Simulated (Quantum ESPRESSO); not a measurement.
# 1T-HfTe2, 2 layers, AA stacking: a series in the field along the normal, part 3 of 4

Wanted: a table for 1T-HfTe2, 2 layers, AA stacking against the field along the normal, and what can be fitted to it.

Quantum ESPRESSO 7.5; plane-wave DFT, PBE, GBRV ultrasoft pseudopotentials.

So far. Step 2 (Relaxing cell and ions of the reference):  The last row is no step: it is a fresh SCF in the final cell with a new plane-wave basis, -2 meV from the row before. Step 3 (SCF with pw.x, 0 V/Å): By band count these two levels touch or overlap: there is no gap, and they are no band edges.

## Step 5: Band structure, 0 V/Å

Bands along a path place the edges.

Input file m0.bands.in:

```
&control
  prefix = 'm0.bands'
  outdir = './out'
  pseudo_dir = './pseudo'
  calculation = 'bands'
  tefield = .true.
  dipfield = .true.
/
&system
  ibrav = 0
  nat = 6
  ntyp = 2
  ecutwfc = 40
  ecutrho = 200
  occupations = 'smearing'
  smearing = 'fd'
  degauss = 0.002
  edir = 3
  emaxpos = 0.97
  eopreg = 0.04
  eamp = 0.0
  nbnd = 30
/
&electrons
  conv_thr = 1e-07
  mixing_beta = 0.4
  electron_maxstep = 120
  mixing_mode = 'local-TF'
/
ATOMIC_SPECIES
  Te  127.6000  te_pbe_v1.uspp.F.UPF
  Hf  178.4900  hf_pbe_v1.uspp.F.UPF
CELL_PARAMETERS angstrom
  3.90923743400000 0.00000000000000 0.00000000000000
  -1.95461871700000 3.38549892800000 0.00000000000000
  0.00000000000000 0.00000000000000 27.78629466000000
ATOMIC_POSITIONS crystal
  Te  0.666666666700 0.333333333300 0.316281089400
  Hf  0.000000000000 0.000000000000 0.380857464200
  Te  0.333333333300 0.666666666700 0.445076125700
  Te  0.666666666700 0.333333333300 0.554923874300
  Hf  0.000000000000 0.000000000000 0.619142535800
  Te  0.333333333300 0.666666666700 0.683718910600
K_POINTS crystal_b
4
  0.0000000000 0.0000000000 0.0000000000 10
  0.5000000000 0.0000000000 0.0000000000 10
  0.3333333333 0.3333333333 0.0000000000 10
  0.0000000000 0.0000000000 0.0000000000 1
```

Launch:

```console
cp -r out/m0.scf.save out/m0.bands.save
cp out/m0.scf.xml out/m0.bands.xml
OMP_NUM_THREADS=1 mpirun -n 4 pw.x -nk 4 -in m0.bands.in > m0.bands.out
```

What it wrote:

```text
[banner, memory and clock lines left out]
Program PWSCF v.7.5 starts

          URL

     Presently no symmetry can be used with electric field

     Atomic positions and unit cell read from directory:
     ./out/m0.bands.save/

     G-vector sticks info

     bravais-lattice index     =            0
     lattice parameter (alat)  =       7.3874  a.u.
     unit-cell volume          =    2481.6582 (a.u.)^3
     number of atoms/cell      =            6
     number of atomic types    =            2
     number of electrons       =        48.00
     number of Kohn-Sham states=           30
     kinetic-energy cutoff     =      40.0000  Ry
     charge density cutoff     =     200.0000  Ry
     Exchange-correlation= SLA  PW   PBE  PBE
                           (   1   4   3   4   0   0   0)

     celldm(1)=   7.387388  celldm(2)=   0.000000  celldm(3)=   0.000000
     celldm(4)=   0.000000  celldm(5)=   0.000000  celldm(6)=   0.000000

     crystal axes: (cart. coord. in units of alat)
               a(1) = (   1.000000   0.000000   0.000000 )
               a(2) = (  -0.500000   0.866025   0.000000 )
               a(3) = (   0.000000   0.000000   7.107855 )

     reciprocal axes: (cart. coord. in units 2 pi/alat)
               b(1) = (  1.000000  0.577350 -0.000000 )
               b(2) = (  0.000000  1.154701  0.000000 )
               b(3) = (  0.000000 -0.000000  0.140689 )

     PseudoPot. # 1 for Te read from file:
     ./pseudo/te_pbe_v1.uspp.F.UPF
     Pseudo is Ultrasoft + core correction, Zval =  6.0
     Generated by new atomic code, or converted to UPF format
     Using radial grid of  891 points,  5 beta functions with:
                l(1) =   0
                l(2) =   0
                l(3) =   1
                l(4) =   1
                l(5) =   2
     Q(r) pseudized with  6 coefficients,  rinner =    1.800   1.800   1.800
                                                       1.800   1.800

     PseudoPot. # 2 for Hf read from file:
     ./pseudo/hf_pbe_v1.uspp.F.UPF
     Pseudo is Ultrasoft + core correction, Zval = 12.0
     Generated by new atomic code, or converted to UPF format
     Using radial grid of  921 points,  8 beta functions with:
                l(1) =   0
                l(2) =   0
                l(3) =   0
                l(4) =   1
                l(5) =   1
                l(6) =   2
                l(7) =   2
                l(8) =   3
     Q(r) pseudized with  6 coefficients,  rinner =    1.200   1.200   1.200
                                                       1.200   1.200   1.200
                                                       1.200

     atomic species   valence    mass     pseudopotential
     Te                6.00   127.60000     Te( 1.00)
     Hf               12.00   178.49000     Hf( 1.00)

     No symmetry found

   Cartesian axes

     site n.     atom                  positions (alat units)
         1        Te     tau(   1) = (   0.5000000   0.2886751   2.2480803  )
         2        Hf     tau(   2) = (   0.0000000   0.0000000   2.7070798  )
         3        Te     tau(   3) = (  -0.0000000   0.5773503   3.1635368  )
         4        Te     tau(   4) = (   0.5000000   0.2886751   3.9443187  )
         5        Hf     tau(   5) = (   0.0000000   0.0000000   4.4007757  )
         6        Te     tau(   6) = (  -0.0000000   0.5773503   4.8597752  )

     number of k points=    31  Fermi-Dirac smearing, width (Ry)=  0.0020
                       cart. coord. in units 2pi/alat
        k(    1) = (   0.0000000   0.0000000   0.0000000), wk =   0.0645161
        k(    2) = (   0.0500000   0.0288675   0.0000000), wk =   0.0645161
        k(    3) = (   0.1000000   0.0577350   0.0000000), wk =   0.0645161
        k(    4) = (   0.1500000   0.0866025   0.0000000), wk =   0.0645161
        k(    5) = (   0.2000000   0.1154701   0.0000000), wk =   0.0645161
        k(    6) = (   0.2500000   0.1443376   0.0000000), wk =   0.0645161
        k(    7) = (   0.3000000   0.1732051   0.0000000), wk =   0.0645161
        k(    8) = (   0.3500000   0.2020726   0.0000000), wk =   0.0645161
        k(    9) = (   0.4000000   0.2309401   0.0000000), wk =   0.0645161
        k(   10) = (   0.4500000   0.2598076   0.0000000), wk =   0.0645161
        k(   11) = (   0.5000000   0.2886751   0.0000000), wk =   0.0645161
        k(   12) = (   0.4833333   0.3175426   0.0000000), wk =   0.0645161
        k(   13) = (   0.4666667   0.3464102   0.0000000), wk =   0.0645161
        k(   14) = (   0.4500000   0.3752777   0.0000000), wk =   0.0645161
        k(   15) = (   0.4333333   0.4041452   0.0000000), wk =   0.0645161
        k(   16) = (   0.4166667   0.4330127   0.0000000), wk =   0.0645161
        k(   17) = (   0.4000000   0.4618802   0.0000000), wk =   0.0645161
        k(   18) = (   0.3833333   0.4907477   0.0000000), wk =   0.0645161
        k(   19) = (   0.3666667   0.5196152   0.0000000), wk =   0.0645161
        k(   20) = (   0.3500000   0.5484828   0.0000000), wk =   0.0645161
        k(   21) = (   0.3333333   0.5773503   0.0000000), wk =   0.0645161
        k(   22) = (   0.3000000   0.5196152   0.0000000), wk =   0.0645161
        k(   23) = (   0.2666667   0.4618802   0.0000000), wk =   0.0645161
        k(   24) = (   0.2333333   0.4041452   0.0000000), wk =   0.0645161
        k(   25) = (   0.2000000   0.3464102   0.0000000), wk =   0.0645161
        k(   26) = (   0.1666667   0.2886751   0.0000000), wk =   0.0645161
        k(   27) = (   0.1333333   0.2309401   0.0000000), wk =   0.0645161
        k(   28) = (   0.1000000   0.1732051   0.0000000), wk =   0.0645161
        k(   29) = (   0.0666667   0.1154701   0.0000000), wk =   0.0645161
        k(   30) = (   0.0333333   0.0577350   0.0000000), wk =   0.0645161
        k(   31) = (   0.0000000   0.0000000   0.0000000), wk =   0.0645161

     Dense  grid:   118569 G-vectors     FFT dimensions: (  36,  36, 240)

     Smooth grid:    84793 G-vectors     FFT dimensions: (  30,  30, 216)

     Check: negative core charge=   -0.000010

     The potential is recalculated from file :
     ./out/m0.bands.save/charge-density

     negative rho (up, down):  2.302E-01 0.000E+00

     Adding external electric field

     Computed dipole along edir(3) :
        Dipole               -0.0000 Ry au,         -0.0000 Debye
        Dipole field         -0.0000 Ry au,

        Potential amp.        0.0000 Ry
        Total length         50.4081 bohr

     Starting wfcs are   42 randomized atomic wfcs

     Band Structure Calculation
     Davidson diagonalization with overlap

     ethr =  2.08E-10,  avg # of iterations = 41.2

     End of band structure calculation

[...]
1.5409   1.6830   3.8418   3.9061   3.9848   4.1732

          k = 0.4000 0.2309 0.0000 ( 10597 PWs)   bands (ev):

   -61.3409 -61.3409 -30.0113 -30.0113 -29.9569 -29.9568 -29.9314 -29.9314
    -9.5272  -9.3074  -9.1227  -9.0284  -3.3941  -3.2192  -2.5362  -2.0659
    -1.5516  -1.0551  -0.7077  -0.6471  -0.5350   0.0893   0.3983   0.6313
     1.4550   1.5953   4.0319   4.0745   4.0773   4.2344

          k = 0.4500 0.2598 0.0000 ( 10566 PWs)   bands (ev):

   -61.3407 -61.3407 -30.0168 -30.0168 -29.9581 -29.9581 -29.9302 -29.9302
    -9.4042  -9.2309  -9.0351  -8.9635  -3.6131  -3.5186  -2.5606  -2.1283
    -1.3641  -1.1191  -0.7580  -0.6963  -0.5810   0.0179   0.3817   0.6277
     1.4072   1.5412   4.1279   4.1438   4.1967   4.2886

          k = 0.5000 0.2887 0.0000 ( 10560 PWs)   bands (ev):

   -61.3407 -61.3407 -30.0187 -30.0187 -29.9585 -29.9585 -29.9298 -29.9298
    -9.3602  -9.2111  -8.9997  -8.9363  -3.6761  -3.6399  -2.5680  -2.1486
    -1.2655  -1.1885  -0.7757  -0.6972  -0.5974   0.0013   0.3767   0.6274
     1.3912   1.5229   4.1649   4.1680   4.2514   4.2712

          k = 0.4833 0.3175 0.0000 ( 10560 PWs)   bands (ev):

   -61.3407 -61.3407 -30.0184 -30.0184 -29.9591 -29.9591 -29.9297 -29.9297
    -9.3552  -9.2066  -8.9980  -8.9359  -3.6639  -3.6295  -2.5634  -2.1483
    -1.2641  -1.1823  -0.7942  -0.7303  -0.5731  -0.0101   0.2585   0.5004
     1.4907   1.6300   4.1447   4.1565   4.2502   4.2719

          k = 0.4667 0.3464 0.0000 ( 10548 PWs)   bands (ev):

   -61.3406 -61.3406 -30.0176 -30.0176 -29.9607 -29.9606 -29.9296 -29.9296
    -9.3404  -9.1933  -8.9929  -8.9350  -3.6275  -3.5985  -2.5498  -2.1477
    -1.2612  -1.1644  -0.8475  -0.7904  -0.5392  -0.0801   0.0265   0.2271
     1.6881   1.8645   4.1063   4.1316   4.2308   4.2608

          k = 0.4500 0.3753 0.0000 ( 10540 PWs)   bands (ev):

   -61.3406 -61.3406 -30.0162 -30.0162 -29.9633 -29.9632 -29.9294 -29.9294
    -9.3165  -9.1723  -8.9848  -8.9335  -3.5673  -3.5474  -2.5281  -2.1480
    -1.2624  -1.1385  -0.9310  -0.8526  -0.5199  -0.3627  -0.0862  -0.0609
     1.8970   2.1272   4.0694   4.1064   4.1822   4.2204

          k = 0.4333 0.4041 0.0000 ( 10552 PWs)   bands (ev):

   -61.3406 -61.3406 -30.0143 -30.0143 -29.9668 -29.9668 -29.9292 -29.9292
    -9.2849  -9.1453  -8.9740  -8.9318  -3.4841  -3.4773  -2.5001  -2.1509
    -1.2805  -1.1294  -1.0305  -0.9140  -0.6681  -0.5210  -0.3832  -0.1313
     2.0987   2.3776   4.0282   4.0869   4.1094   4.1470

          k = 0.4167 0.4330 0.0000 ( 10570 PWs)   bands (ev):

   -61.3406 -61.3405 -30.0120 -30.0120 -29.9710 -29.9709 -29.9289 -29.9289
    -9.2473  -9.1149  -8.9612  -8.9299  -3.3901  -3.3788  -2.4684  -2.1585
    -1.3486  -1.2758  -1.0534  -0.9810  -0.8878  -0.6028  -0.5413  -0.2156
     2.2944   2.6024   3.9597   4.0253   4.0307   4.0871

          k = 0.4000 0.4619 0.0000 ( 10544 PWs)   bands (ev):

   -61.3405 -61.3405 -30.0092 -30.0092 -29.9756 -29.9756 -29.9285 -29.9285
    -9.2062  -9.0848  -8.9471  -8.9275  -3.2885  -3.2530  -2.4375  -2.1727
    -1.5282  -1.5148  -1.1124  -1.0328  -0.9370  -0.7017  -0.5789  -0.3090
     2.4898   2.7980   3.8619   3.9042   3.9331   4.0732

          k = 0.3833 0.4907 0.0000 ( 10556 PWs)   bands (ev):

   -61.3405 -61.3405 -30.0060 -30.0060 -29.9806 -29.9806 -29.9283 -29.9282
    -9.1643  -9.0600  -8.9328  -8.9235  -3.1775  -3.1089  -2.4153  -2.1969
    -1.7842  -1.7514  -1.2016  -1.0405  -0.9052  -0.7338  -0.6179  -0.4032
     2.6901   2.9617   3.7543   3.7603   3.8381   4.0465

          k = 0.3667 0.5196 0.0000 ( 10538 PWs)   bands (ev):

   -61.3404 -61.3404 -30.0025 -30.0024 -29.9856 -29.9855 -29.9281 -29.9280
    -9.1246  -9.0464  -8.9196  -8.9170  -3.0668  -2.9503  -2.4146  -2.2459
    -1.9905  -1.9781  -1.2716  -1.0134  -0.8710  -0.7686  -0.6306  -0.4883
     2.8978   3.0846   3.6112   3.6421   3.7741   3.9950

          k = 0.3500 0.5485 0.0000 ( 10542 PWs)   bands (ev):

   -61.3404 -61.3404 -29.9987 -29.9986 -29.9904 -29.9903 -29.9279 -29.9278
    -9.0900  -9.0474  -8.9096  -8.9094  -2.9771  -2.7874  -2.4442  -2.3628
    -2.1090  -2.1073  -1.3154  -0.9618  -0.8527  -0.8242  -0.6138  -0.5541
     3.1089   3.1533   3.4710   3.5277   3.7745   3.9220

          k = 0.3333 0.5774 0.0000 ( 10524 PWs)   bands (ev):

   -61.3404 -61.3404 -29.9948 -29.9948 -29.9945 -29.9945 -29.9278 -29.9277
    -9.0631  -9.0630  -8.9055  -8.9055  -2.9426  -2.6840  -2.4663  -2.4662
    -2.1397  -2.1396  -1.3301  -0.9118  -0.8614  -0.8614  -0.5910  -0.5909
     3.1712   3.2491   3.4205   3.4205   3.8384   3.8384

          k = 0.3000 0.5196 0.0000 ( 10562 PWs)   bands (ev):

   -61.3405 -61.3404 -30.0013 -30.0013 -29.9864 -29.9864 -29.9282 -29.9281
    -9.1355  -9.0376  -8.9288  -8.9286  -2.9979  -2.8821  -2.4451  -2.2804
    -2.0057  -2.0011  -1.2766  -0.9851  -0.9728  -0.6809  -0.5771  -0.5680
     3.0809   3.1243   3.2712   3.6667   3.8310   4.0241

          k = 0.2667 0.4619 0.0000 ( 10599 PWs)   bands (ev):

   -61.3406 -61.3406 -30.0041 -30.0041 -29.9779 -29.9779 -29.9291 -29.9291
    -9.2664  -9.0685  -9.0030  -8.9973  -2.9697  -2.9620  -2.4758  -2.2016
    -1.6855  -1.6097  -1.2088  -1.1054  -0.9951  -0.6583  -0.4347  -0.4126
     2.9552   2.9900   3.2093   3.5275   4.1392   4.1691

          k = 0.2333 0.4041 0.0000 ( 10603 PWs)   bands (ev):

   -61.3408 -61.3408 -30.0022 -30.0022 -29.9697 -29.9696 -29.9309 -29.9308
    -9.4606  -9.2161  -9.1135  -9.0538  -2.8588  -2.7440  -2.5151  -2.1168
    -1.5380  -1.2433  -1.1814  -0.9667  -0.8944  -0.7350  -0.2258  -0.1132
     2.8238   2.8647   3.1016   3.4318   4.1954   4.2444

          k = 0.2000 0.3464 0.0000 ( 10621 PWs)   bands (ev):

   -61.3411 -61.3411 -29.9958 -29.9958 -29.9621 -29.9621 -29.9332 -29.9332
    -9.7048  -9.4406  -9.2396  -9.1129  -2.5992  -2.5728  -2.3841  -1.9787
    -1.7002  -1.1104  -0.9186  -0.7852  -0.5994  -0.5592   0.0058   0.2115
     2.6376   2.7482   3.0120   3.3437   4.1746   4.2525

          k = 0.1667 0.2887 0.0000 ( 10625 PWs)   bands (ev):

   -61.3414 -61.3414 -29.9857 -29.9857 -29.9555 -29.9555 -29.9361 -29.9360
    -9.9691  -9.6939  -9.3679  -9.1823  -2.7348  -2.3504  -2.0690  -1.7397
    -1.5057  -1.2027  -0.6385  -0.4803  -0.2485  -0.2281   0.2071   0.5357
     2.4858   2.6399   3.0059   3.2260   4.0116   4.2346

          k = 0.1333 0.2309 0.0000 ( 10641 PWs)   bands (ev):

   -61.3418 -61.3418 -29.9734 -29.9734 -29.9500 -29.9500 -29.9391 -29.9390
   -10.2226  -9.9421  -9.4886  -9.2546  -2.9875  -2.3186  -1.8441  -1.4500
    -0.9582  -0.9170  -0.4529  -0.2898   0.0941   0.1973   0.3848   0.8188
     2.4104   2.5926   3.0681   3.1280   3.6942   4.0829

          k = 0.1000 0.1732 0.0000 ( 10673 PWs)   bands (ev):

   -61.3421 -61.3421 -29.9609 -29.9608 -29.9457 -29.9457 -29.9420 -29.9419
   -10.4415 -10.1589  -9.5929  -9.3214  -3.2385  -2.4457  -1.5657  -1.1751
    -0.5285  -0.4815  -0.0784  -0.0445   0.1912   0.6481   0.7405   1.0264
     2.3976   2.5989   3.0671   3.0896   3.3873   3.8121

          k = 0.0667 0.1155 0.0000 ( 10651 PWs)   bands (ev):

   -61.3424 -61.3424 -29.9499 -29.9499 -29.9446 -29.9445 -29.9424 -29.9424
   -10.6086 -10.3258  -9.6731  -9.3750  -3.4381  -2.5924  -1.2324  -0.8735
    -0.4565  -0.4215   0.0466   0.5654   0.7276   0.9106   1.1977   1.3184
     2.4096   2.6137   2.9411   2.9537   3.0979   3.4993

          k = 0.0333 0.0577 0.0000 ( 10659 PWs)   bands (ev):

   -61.3426 -61.3426 -29.9461 -29.9460 -29.9426 -29.9426 -29.9407 -29.9406
   -10.7131 -10.4305  -9.7235  -9.4096  -3.5645  -2.6957  -0.8727  -0.6033
    -0.4741  -0.4286  -0.1852   0.7975   1.3813   1.4930   1.6300   1.7458
     2.4172   2.5998   2.6794   2.7183   2.7815   3.0976

          k = 0.0000 0.0000 0.0000 ( 10671 PWs)   bands (ev):

   -61.3427 -61.3427 -29.9467 -29.9465 -29.9401 -29.9401 -29.9400 -29.9400
   -10.7486 -10.4662  -9.7408  -9.4215  -3.6076  -2.7322  -0.5778  -0.4836
    -0.4836  -0.4378  -0.4378   0.7583   1.8397   1.8397   1.9980   1.9980
     2.3764   2.5081   2.5081   2.5273   2.5273   2.8452

     XML data file, pseudopotentials, collected wavefunctions

                                        0.00s GPU  (     312 calls)
```

It took 38 s on 4 MPI ranks of Arm Neoverse V2, shared host; peak memory 0.51 GiB.

Band numbers count within the set of bands kept for display. The electronic bands at the labelled points (eV, zero at the Fermi level; # counts the bands kept):

```
point     #9    #10    #11    #12    #13   #14   #15   #16
    Γ   0.34   0.34   0.50   0.50   0.88  1.01  1.01  1.03
    M  -2.09  -1.49  -1.12  -0.87  -0.10  0.03  2.67  2.67
    K  -2.36  -2.36  -2.09  -2.09   1.68  1.75  1.92  1.92
    Γ   0.34   0.34   0.50   0.50   0.88  1.01  1.01  1.03
```

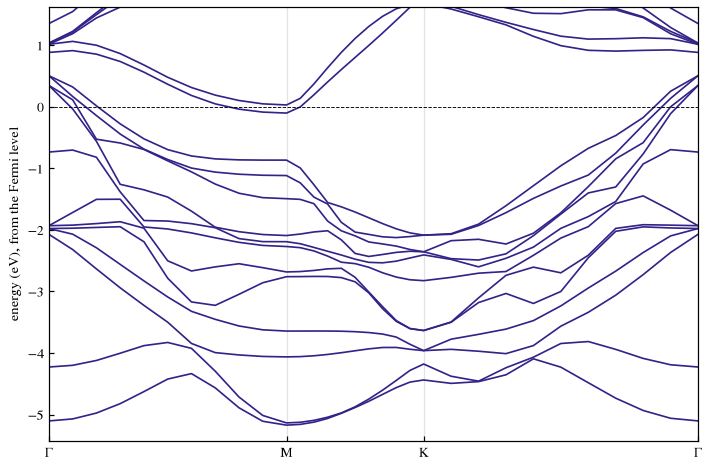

Electronic bands along the path.

By band count these two levels touch or overlap: there is no gap, and they are no band edges.

(Continued in part 4 of 4.)

[Logs are printed without paths, hosts, clocks, repeated set-up lines and the standing remarks that a program may print on its own settings, such as how far it seeks lower states.]

[Hosts, paths, dates, database ids (printed as entryN), source tags and the programs' standing remarks are cut or masked in the printed files.]

[Maps of the electrostatic potential energy from the unnamed code leave out the sawtooth potential of an applied field or a dipole correction, so their vacuum need not be flat; planar profiles and work functions include it.]
